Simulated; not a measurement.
# Which metal contacts puckered GeS? The Schottky-Mott estimate

If a metal and one layer of puckered GeS lined up by their vacuum levels alone, the barrier for electrons would be the work function less the affinity, and that for holes the ionisation energy less the work function. What does that give for common contact metals?

How it was computed: unnamed code, plane waves with PAW datasets (the program's set soft_2), PBE. Layers: cell and atoms relaxed with a dispersion term, band edges read against the vacuum level. Here the gap is 1.57 eV, the ionisation energy 4.87 eV and the affinity 3.30 eV. Metals: relaxed slabs of 7 layers at the tabulated experimental lattice constant, Fermi-Dirac smearing of 0.1 eV, Ni with spin. Labels allow 0.1 eV either way.

What came out:

| metal | work function (eV) | barrier for electrons (eV) | barrier for holes (eV) | by the rule |
| --- | --- | --- | --- | --- |
| Sc(0001) | 3.59 | 0.29 | 1.28 | favours electrons |
| Al(111) | 4.03 | 0.73 | 0.84 | mid-gap |
| Hf(0001) | 4.33 | 1.03 | 0.54 | favours holes |
| Ti(0001) | 4.37 | 1.07 | 0.50 | favours holes |
| Ag(111) | 4.49 | 1.19 | 0.38 | favours holes |
| Mo(110) | 4.56 | 1.26 | 0.31 | favours holes |
| Cu(111) | 4.82 | 1.52 | 0.05 | at the valence edge |
| W(110) | 4.84 | 1.54 | 0.03 | at the valence edge |
| Ru(0001) | 5.01 | 1.71 | −0.14 | no barrier for holes |
| Ni(111) | 5.06 | 1.76 | −0.19 | no barrier for holes |
| Pd(111) | 5.24 | 1.94 | −0.37 | no barrier for holes |
| Au(111) | 5.27 | 1.97 | −0.40 | no barrier for holes |
| Pt(111) | 5.71 | 2.41 | −0.84 | no barrier for holes |

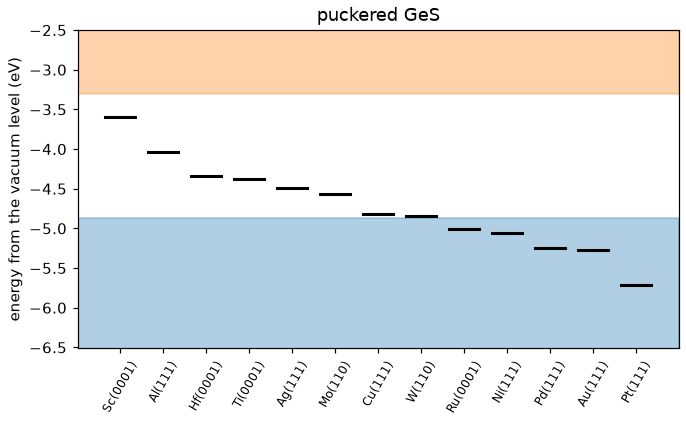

Fermi levels of the metals (black) against the layer's valence band (blue) and conduction band (orange).

**Answer.** By the rule the Fermi level lies over the conduction edge for 0, inside the gap for 8 and under the valence edge for 5 of the 13 metals. The middle of the gap lies 4.08 eV under the vacuum level: metals with a smaller work function favour electrons, those with a larger one holes. Worked for Cu(111): 4.82 − 3.30 = 1.52 eV and 4.87 − 4.82 = 0.05 eV, which add up to the gap, 1.57 eV.

Caveats: This is the limit without any interaction. A real contact lowers the metal's work function by compressing its electron tail, moves charge and can pin the Fermi level, so barriers at bonded contacts depend far less on the metal; van der Waals contacts come nearer to the rule. The layer is built from a prototype, and its stability was not tested. PBE gaps usually lie under quasiparticle gaps, which makes the two barriers together too small, and a missing barrier can be an artefact of that. Spin-orbit coupling is left out. The table is a selection: not every member that was run is listed.

Wall times in the study that this comes from, which may hold more runs than are used here, on shared hosts:

| run | level | formula | atoms | k-mesh | cutoff | hardware | runs | wall time |
| --- | --- | --- | --- | --- | --- | --- | --- | --- |
| cell relaxation | PBE-D3(BJ) | GeS | 4 | 8×8×1 | 420 eV | 2 threads of Arm Neoverse V2 | 1 | 77 s |
| SCF, bands and DOS | PBE-D3(BJ) | GeS | 4 | 10×12×1 | 420 eV | 2 threads of Arm Neoverse V2 | 2 | 47 to 50 s each |
| SCF and bands | PBE-D3(BJ) | GeS | 4 | 10×12×1 | 420 eV | 2 threads of Arm Neoverse V2 | 4 | 29 s each |
| relaxation of atoms | PBE-D3(BJ) | GeS | 4 | 8×8×1 | 420 eV | 2 threads of Arm Neoverse V2 | 2 | 25 s each |
| SCF and bands | PBE, spin-orbit | GeS | 4 | 8×8×1 | 420 eV | 2 threads of Arm Neoverse V2 | 2 | 1.8 to 2.6 min each |
| SCF | PBE | Sc | 7 | 14×14×1 | 420 eV to 1350 eV | 2 threads of Intel Xeon 6975P-C (Granite Rapids) | 3 | 40 s to 3.2 min each |
| SCF | LDA | Sc | 7 | 14×14×1 | 420 eV to 1061.2 eV | 2 threads of Intel Xeon 6975P-C (Granite Rapids) | 2 | 42 s to 3.1 min each |
| SCF | PBEsol | Sc | 7 | 14×14×1 | 420 eV | 2 threads of Intel Xeon 6975P-C (Granite Rapids) | 1 | 42 s |
| SCF | RPBE | Sc | 7 | 14×14×1 | 420 eV | 2 threads of Intel Xeon 6975P-C (Granite Rapids) | 1 | 43 s |
| SCF | r2SCAN | Sc | 7 | 14×14×1 | 500 eV | 2 threads of Intel Xeon 6975P-C (Granite Rapids) | 1 | 67 s |
| relaxation of atoms | PBE | Sc | 7 | 14×14×1 | 420 eV | 2 threads of Intel Xeon 6975P-C (Granite Rapids) | 1 | 50 s |
| SCF | PBE | Al | 7 | 16×16×1 | 420 eV to 570 eV | 2 threads of Arm Neoverse V2 | 3 | 8.6 to 12 s each |
| SCF | LDA | Al | 7 | 16×16×1 | 420 eV to 598.7 eV | 2 threads of Arm Neoverse V2 | 2 | 8.1 to 12 s each |
| SCF | PBEsol | Al | 7 | 16×16×1 | 420 eV | 2 threads of Arm Neoverse V2 | 1 | 7.6 s |
| SCF | RPBE | Al | 7 | 16×16×1 | 420 eV | 2 threads of Arm Neoverse V2 | 1 | 7.6 s |
| SCF | r2SCAN | Al | 7 | 16×16×1 | 500 eV | 2 threads of Arm Neoverse V2 | 1 | 16 s |
| relaxation of atoms | PBE | Al | 7 | 16×16×1 | 420 eV | 2 threads of Arm Neoverse V2 | 1 | 13 s |
| SCF | PBE | Hf | 7 | 15×15×1 | 420 eV to 1230 eV | 4 threads of Intel Xeon 6975P-C (Granite Rapids) | 3 | 51 s to 2.9 min each |
| SCF | LDA | Hf | 7 | 15×15×1 | 420 eV to 789.1 eV | 4 threads of Intel Xeon 6975P-C (Granite Rapids) | 2 | 45 to 48 s each |
| SCF | PBEsol | Hf | 7 | 15×15×1 | 420 eV | 4 threads of Intel Xeon 6975P-C (Granite Rapids) | 1 | 49 s |
| SCF | RPBE | Hf | 7 | 15×15×1 | 420 eV | 4 threads of Intel Xeon 6975P-C (Granite Rapids) | 1 | 49 s |
| SCF | r2SCAN | Hf | 7 | 15×15×1 | 500 eV | 4 threads of Intel Xeon 6975P-C (Granite Rapids) | 1 | 85 s |
| relaxation of atoms | PBE | Hf | 7 | 15×15×1 | 420 eV | 4 threads of Intel Xeon 6975P-C (Granite Rapids) | 1 | 2.8 min |
| SCF | PBE, spin-orbit | Hf | 7 | 15×15×1 | 420 eV | 4 threads of Intel Xeon 6975P-C (Granite Rapids) | 1 | 5.3 min |
| SCF | PBE | Ti | 7 | 16×16×1 | 420 eV to 1230 eV | 2 threads of Arm Neoverse N1 | 3 | 63 s to 7.6 min each |
| SCF | LDA | Ti | 7 | 16×16×1 | 420 eV to 1142.9 eV | 2 threads of Arm Neoverse N1 | 2 | 63 s to 6.5 min each |
| SCF | PBEsol | Ti | 7 | 16×16×1 | 420 eV | 2 threads of Arm Neoverse N1 | 1 | 62 s |
| SCF | RPBE | Ti | 7 | 16×16×1 | 420 eV | 2 threads of Arm Neoverse N1 | 1 | 60 s |
| SCF | r2SCAN | Ti | 7 | 16×16×1 | 500 eV | 2 threads of Arm Neoverse N1 | 1 | 2.1 min |
| relaxation of atoms | PBE | Ti | 7 | 16×16×1 | 420 eV | 2 threads of Arm Neoverse N1 | 1 | 3.1 min |
| SCF | PBE | various | 7 | 16×16×1 to 18×18×1 | 420 eV to 1800 eV | 4 threads of Arm Neoverse N1 | 24 | 37 s to 23 min each |
| SCF | LDA | various | 7 | 16×16×1 to 18×18×1 | 420 eV to 1251.7 eV | 4 threads of Arm Neoverse N1 | 16 | 36 s to 5.9 min each |
| SCF | PBEsol | various | 7 | 16×16×1 to 18×18×1 | 420 eV | 4 threads of Arm Neoverse N1 | 8 | 37 s to 1.7 min each |
| SCF | RPBE | various | 7 | 16×16×1 to 18×18×1 | 420 eV | 4 threads of Arm Neoverse N1 | 8 | 36 s to 1.7 min each |
| SCF | r2SCAN | various | 7 | 16×16×1 to 18×18×1 | 500 eV | 4 threads of Arm Neoverse N1 | 8 | 73 s to 3.1 min each |
| relaxation of atoms | PBE | various | 7 | 16×16×1 to 18×18×1 | 420 eV | 4 threads of Arm Neoverse N1 | 8 | 82 s to 4.4 min each |
| SCF | PBE, spin-orbit | various | 7 | 16×16×1 to 17×17×1 | 420 eV | 4 threads of Arm Neoverse N1 | 7 | 4.8 to 13 min each |
| SCF | PBE, spin-polarised | Ni | 7 | 19×19×1 | 420 eV to 1400 eV | 4 threads of Arm Neoverse N1 | 2 | 2.9 to 15 min each |
| SCF | LDA, spin-polarised | Ni | 7 | 19×19×1 | 420 eV to 1333.4 eV | 4 threads of Arm Neoverse N1 | 2 | 3.7 to 14 min each |
| SCF | PBEsol, spin-polarised | Ni | 7 | 19×19×1 | 420 eV | 4 threads of Arm Neoverse N1 | 1 | 2.9 min |
| SCF | RPBE, spin-polarised | Ni | 7 | 19×19×1 | 420 eV | 4 threads of Arm Neoverse N1 | 1 | 2.8 min |
| SCF | r2SCAN, spin-polarised | Ni | 7 | 19×19×1 | 500 eV | 4 threads of Arm Neoverse N1 | 1 | 34 min |
| relaxation of atoms | PBE, spin-polarised | Ni | 7 | 19×19×1 | 420 eV | 4 threads of Arm Neoverse N1 | 1 | 4.9 min |
